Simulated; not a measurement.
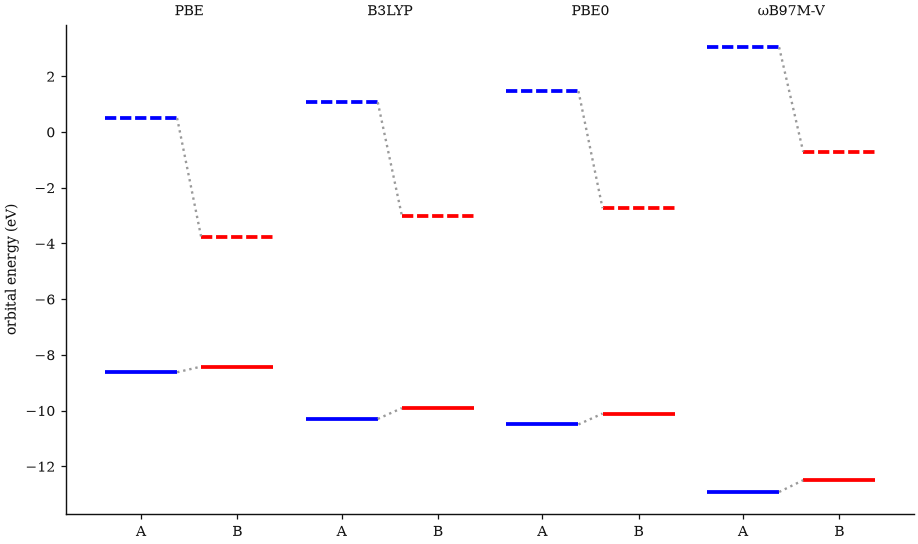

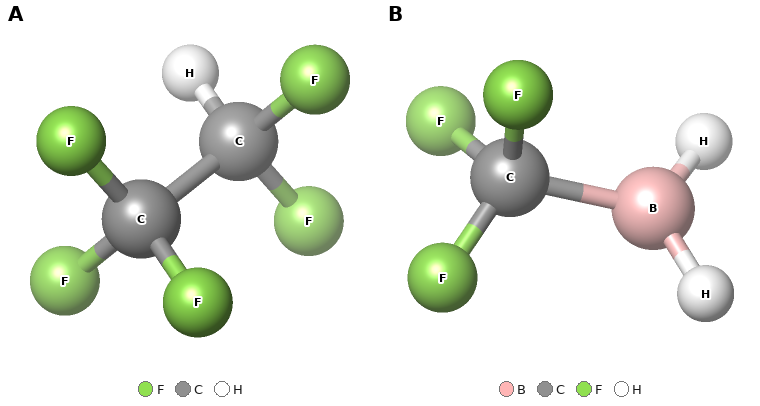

One change: A, C₂HF₅ (SMILES FC(F)C(F)(F)F), becomes B, CH₂BF₃ (SMILES BC(F)(F)F). CHF₂ (bound through C) on C is replaced by BH₂. HOMO (solid) and LUMO (dashed) computed in def2-TZVPP at PBE0-D4/def2-TZVP geometries, both minima by their frequencies, gas phase. Empty levels above zero depend strongly on the basis.

What does the change do to HOMO and LUMO?

PBE: the HOMO rises by 0.20 eV, the LUMO falls by 4.27 eV, and the separation goes from 9.13 to 4.65 eV. B3LYP: the HOMO rises by 0.39 eV, the LUMO falls by 4.07 eV, and the separation goes from 11.37 to 6.91 eV. PBE0: the HOMO rises by 0.39 eV, the LUMO falls by 4.20 eV, and the separation goes from 11.96 to 7.37 eV. ωB97M-V: the HOMO rises by 0.42 eV, the LUMO falls by 3.75 eV, and the separation goes from 15.96 to 11.79 eV.

Do the functionals agree on the effect?

They agree on the direction for both levels; the HOMO shift lies between 0.20 and 0.42 eV and the LUMO shift between −4.27 and −3.75 eV, while the separations themselves differ by up to 7.1 eV between functionals.
